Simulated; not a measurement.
# Dielectric response of LiF (001) films, part 7 of 7

Wanted: ε of rocksalt LiF (001) by finite fields on slabs, and the band edges against the vacuum where run.

Plane-wave DFT, PBE, built-in PAW (the session's first sound run).

So far. Step 45 (Band edges against the vacuum, levels PBE): The program warns that the averaged potential varies by 0.22 eV in the slab's middle, which these edges carry as an error. Step 46 (The bulk with HSE06, k-mesh 8×8×8): The gap is 11.38 eV.

### Step 47. Band edges against the vacuum, levels HSE06

This step: plane-wave DFT, PBE, built-in PAW; band edges against the vacuum, bulk levels by HSE06.

System of this step: LiF (001), 10 units. The cell holds 20 atoms: 10 Li and 10 F. Its edges and angles: a = 2.850 Å, b = 2.850 Å, c = 36.135 Å, α = 90.0°, β = 90.0°, γ = 90.0°. It derives from LiF (rocksalt LiF). Vacuum lies along c.

The same line-up with the hybrid's levels.

align.yaml reads:

```yaml
surface:
  bulk: { run: bulk.run, levels_from: { run: bulk-hse.run } }
  slab: { run: end10.run, axis: 3 }
  face: plus
  period: 2.015
```

On the command line:

```bash
> dft align-bands align.yaml -- --threads 4 --pin off
```

Numbers of over 12 decimals in the logs are rounded to 6 here.

What it wrote:

```text
plus face
ionisation energy 9.441 eV
electron affinity -1.942 eV
  bulk: levels by hse06 on the potential of pbe; from 17.06 to 19.07 Å its average varies by 0.2156 eV and climbs by +0.0000; the bulk's density to 1.79 % (its layers are strained against the bulk's: take a thicker slab or side, or run the bulk at their strain)
  vacuum: slopes by 0.0001 eV/Å; line-up 6.9737 eV
  of the bulk's run: of the levels' run: its band edges are its mesh's, and a band can turn off it. A run with kpoints.band_path: { path: [VBM, CBM], npoints: 1 } finds the zone's; its band edges are of a coarser mesh than the slab's or the interface's, whose density can shift them: a run under levels_from is taken as it is
[...]
```

The job ended after 0.09 s (4 threads of Arm Neoverse V1, shared host).

Numbers from this step:

| Quantity | Value |
| --- | --- |
| ionisation energy | 9.441 eV |
| electron affinity | -1.942 eV |

Check by hand: ionisation energy less affinity, 9.44 − (-1.94) = 11.38 eV, is the bulk gap at this level.

The program warns that the averaged potential varies by 0.22 eV in the slab's middle, which these edges carry as an error.

### Step 48. Varying the input: accuracy = "high"

This step: plane-wave DFT, PBE, built-in PAW.

System of this step: LiF (001), 3 units. The cell holds 6 atoms: 3 Li and 3 F. Its edges and angles: a = 2.850 Å, b = 2.850 Å, c = 22.030 Å, α = 90.0°, β = 90.0°, γ = 90.0°. It derives from LiF (rocksalt LiF). Vacuum lies along c.

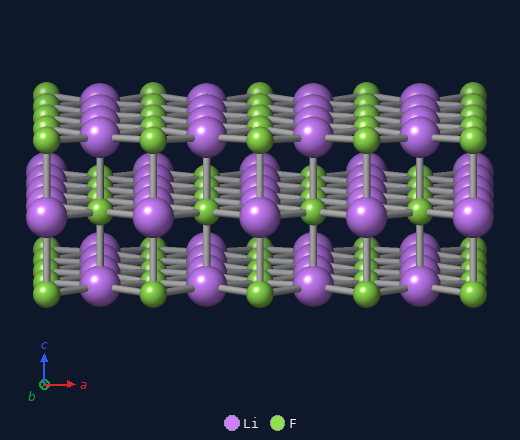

The cell of this step (lithium purple, fluorine green). 4×4×1 cells are drawn. Some periodic images of atoms are drawn too.

A run with a changed input: it repeats the earlier run at 0.05 V/Å, 3 units with accuracy to high.

input.yaml reads:

```yaml
crystal:
  lattice:
    - [2.84964033, 0.0, 0.0]
    - [0.0, 2.84964033, 0.0]
    - [0.0, 0.0, 22.03]
  atoms:
    - { symbol: Li, position: [0.5, 0.5, 0.409152598] }
    - { symbol: F, position: [0.0, 0.0, 0.406162202] }
    - { symbol: Li, position: [0.0, 0.0, 0.5] }
    - { symbol: F, position: [0.5, 0.5, 0.5000000001] }
    - { symbol: Li, position: [0.5, 0.5, 0.5908474022] }
    - { symbol: F, position: [0.0, 0.0, 0.5938377977] }
kpoints:
  mp_grid: { grid: [10, 10, 1] }
hamiltonian:
  xc: pbe
scf:
  occupations: { method: fixed }
  convergence: { dr2_threshold: 1.0e-10 }
efield:
  axis: 3
  dipole_correction: true
  ramp_position: 0.97
  ramp_width: 0.06
  amplitude: 0.05
output:
  write_potential: true
  write_density: true
  volumetric_format: npy
accuracy: high
```

On the command line:

```bash
> dft run input.yaml --threads 4 --pin off --max-ram 16384MiB --backend cpu --events-out ev --progress --plain --runs-dir out
```

What it wrote:

```text
[...]
Crystal: 6 atoms, lattice volume = 178.894 Å³
Basis set: ecut = 420 eV, 3509 PW (Γ)
Bands: 21, of which v1, the nominal top of the filled ones, is band 15 counted from 1 (14 counted from 0)
Symmetry: 8 space group operations
k-points: 21 of 100
[...]
SCF iter   1: F=—  HF=-3050.766040 eV  |F-HF|=—  |Δ(HF+E_count)|=         —  Δρ=6.13e-2  dr2=7.21e0  ethr=3.10e-3  p=0.016 e·Å  D=1.66e-2 V/Å  ΔV_dip=-0.37 eV  dr2_dipole=1.23e-4  V_vac-E_F(+/−)=15.74/15.10 eV  ⟨swp⟩=5.5  Hψ=2026  notcnv=0  defer=81
[...]
SCF iter  11: F=-3048.228524 eV  HF=-3048.228524 eV  |F-HF|=8.64e-12  |Δ(HF+E_count)|=  1.52e-10  Δρ=1.29e-7  dr2=1.58e-11  ethr=1.00e-12  p=0.008 e·Å  D=7.93e-3 V/Å  ΔV_dip=-0.17 eV  dr2_dipole=7.40e-16  V_vac-E_F(+/−)=8.00/7.17 eV  ⟨swp⟩=11.1  Hψ=2223  notcnv=0
SCF 1 converged in 11 iterations: F = -3048.228524 eV  dr2 = 1.58e-11
[...]
SCF converged after 11 iterations
[...]
Free energy (F): -3048.228524 eV
[...]
Internal energy: -3048.228524 eV  (E = F + TS)
E sigma→0 (E₀):  -3048.228524 eV
Fermi energy:    -5.199554 eV
Dipole field:    D = 0.007932 V/Å  (p = 0.007842 e·Å, saw-weighted, corrected)
Work function:   not extracted (applied field tilts the vacuum); planar V_es + V_field profile in the machine report
[...]
--- Band table (eV; the first three rows and the last of 21) ---
  k-point 0: bands = [... 11 lower, -5.5400, -5.5400, -5.3523, -5.3523, 1.4689, 1.7517, 2.5042, 3.3425, ... 2 higher]
  k-point 1: bands = [... 11 lower, -5.5191, -5.5148, -5.4437, -5.3378, 1.6487, 1.9281, 2.6898, 3.5211, ... 2 higher]
  k-point 2: bands = [... 11 lower, -5.7851, -5.4603, -5.4488, -5.3008, 2.1726, 2.4449, 3.2419, 4.0514, ... 2 higher]
  k-point 20: bands = [... 11 lower, -6.5930, -6.4116, -5.6938, -5.5607, 8.9591, 9.1442, 9.2951, 9.2951, ... 2 higher]
```

Elapsed: 2.7 s, on 4 threads; peak memory 0.42 GiB.

Numbers from this step:

- gap on the k-mesh: 6.668 eV
- dipole along the normal: 0.007842 e·Å

```
                     quantity  this run  earlier run  difference
dipole along the normal (e·Å)  0.007842     0.007842      7.2e-8
       gap on the k-mesh (eV)     6.668        6.668      5.7e-4
```

Nothing in the table moves by 0.01 in its unit (for the dipole 0.5 % and 5e-5 e·Å). The run took 11 SCF cycles against 12.

### Step 49. The same run with other settings

Another changed input: it repeats the earlier run at 0.05 V/Å, 3 units with scf.occupations.method from fixed to methfessel_paxton, scf.occupations.width to 0.025 and accuracy to low.

input.yaml, as its differences from that of step 48:

```diff
@@ -17,3 +17,3 @@
 scf:
-  occupations: { method: fixed }
+  occupations: { method: methfessel_paxton, width: 0.025 }
   convergence: { dr2_threshold: 1.0e-10 }
@@ -29,2 +29,2 @@
   volumetric_format: npy
-accuracy: high
+accuracy: low
```

What it wrote:

```text
[...]
Crystal: 6 atoms, lattice volume = 178.894 Å³
Basis set: ecut = 420 eV, 3509 PW (Γ)
Bands: 21, of which v1, the nominal top of the filled ones, is band 15 counted from 1 (14 counted from 0)
Symmetry: 8 space group operations
k-points: 21 of 100
[...]
SCF iter   1: F=—  HF=-3050.765358 eV  |F-HF|=—  |Δ(HF+E_count)|=         —  Δρ=6.14e-2  dr2=7.24e0  ethr=3.10e-3  p=0.016 e·Å  D=1.66e-2 V/Å  ΔV_dip=-0.37 eV  dr2_dipole=1.23e-4  V_vac-E_F(+/−)=10.70/10.06 eV  ⟨swp⟩=10.9  Hψ=3038  notcnv=0
[...]
SCF iter  11: F=-3048.228479 eV  HF=-3048.228479 eV  |F-HF|=4.32e-11  |Δ(HF+E_count)|=  4.55e-13  S|Δr|=    0.00e0  Δρ=1.63e-7  dr2=1.86e-11  ethr=1.00e-12  p=0.008 e·Å  D=7.93e-3 V/Å  ΔV_dip=-0.17 eV  dr2_dipole=1.14e-13  V_vac-E_F(+/−)=4.66/3.84 eV  ⟨swp⟩=12.0  Hψ=2477  notcnv=0
SCF 1 converged in 11 iterations: F = -3048.228479 eV  dr2 = 1.86e-11
[...]
SCF converged after 11 iterations
[...]
Free energy (F): -3048.228479 eV
[...]
Internal energy: -3048.228479 eV  (E = F + TS)
E sigma→0 (E₀):  -3048.228479 eV
Fermi energy:    -1.865767 eV
Step filling:    the computed levels leave a gap of 6.6679 eV = 266.7 smearing widths at the electron count; against every level under it full and every level over it empty, smearing changes F+E_penalty+E_count by +0.00e0 meV and its σ→0 estimate by +0.00e0 meV
Dipole field:    D = 0.007932 V/Å  (p = 0.007842 e·Å, saw-weighted, corrected)
Work function:   not extracted (applied field tilts the vacuum); planar V_es + V_field profile in the machine report
[...]
--- Band table (eV; the first three rows and the last of 21) ---
  k-point 0: bands = [... 11 lower, -5.5403, -5.5403, -5.3526, -5.3526, 1.4682, 1.7510, 2.4996, 3.3386, ... 2 higher]
  k-point 1: bands = [... 11 lower, -5.5194, -5.5150, -5.4441, -5.3381, 1.6480, 1.9274, 2.6851, 3.5172, ... 2 higher]
  k-point 2: bands = [... 11 lower, -5.7854, -5.4607, -5.4490, -5.3010, 2.1719, 2.4442, 3.2373, 4.0475, ... 2 higher]
  k-point 20: bands = [... 11 lower, -6.5932, -6.4126, -5.6940, -5.5609, 8.9587, 9.1438, 9.2955, 9.2955, ... 2 higher]
```

Wall time 3.4 s (4 threads); peak memory 0.39 GiB; 13 s of CPU time.

```
                     quantity  this run  earlier run  difference
dipole along the normal (e·Å)  0.007842     0.007842     -2.7e-7
       gap on the k-mesh (eV)     6.668        6.668      2.0e-5
```

Nothing in the table moves by 0.01 in its unit (for the dipole 0.5 % and 5e-5 e·Å). The run took 11 SCF cycles against 12.

The change did no harm here.

### Step 50. What came out

| Quantity | Value |
| --- | --- |
| electronic ε from the thickness series | 2.06 |
| static ε from the thickness series | 13.0 |
| local electronic ε, middle of 10 units | 2.06 |
| ionisation energy, levels by PBE | 7.72 eV |
| electron affinity, levels by PBE | -1.35 eV |
| ionisation energy, levels by HSE06 | 9.44 eV |
| electron affinity, levels by HSE06 | -1.94 eV |

The films give an electronic ε of 2.06 and a static ε of 13.0. The slope of the series and the field inside the thickest film give 2.06 and 2.06, in agreement. Ions raise ε from 2.06 to 13.0. HSE06 levels deepen the valence edge by 1.72 eV on the same PBE surface dipole. The bulk conduction edge lies above the vacuum level: a negative electron affinity. The alignment warns that the averaged potential still varies by 0.22 eV in the slab's middle, which the band edges carry as an error. The in-plane lattice constants are held at typed bulk values. Semilocal functionals tend to overestimate the electronic ε a little.

[Logs are printed without paths, hosts, clocks, repeated set-up lines and the standing remarks that a program may print on its own settings, such as how far it seeks lower states.]

[Hosts, paths, dates, database ids (printed as entryN), source tags and the programs' standing remarks are cut or masked in the printed files.]

[Maps of the electrostatic potential energy from the program leave out the sawtooth potential of an applied field or a dipole correction, so their vacuum need not be flat; planar profiles and work functions include it.]
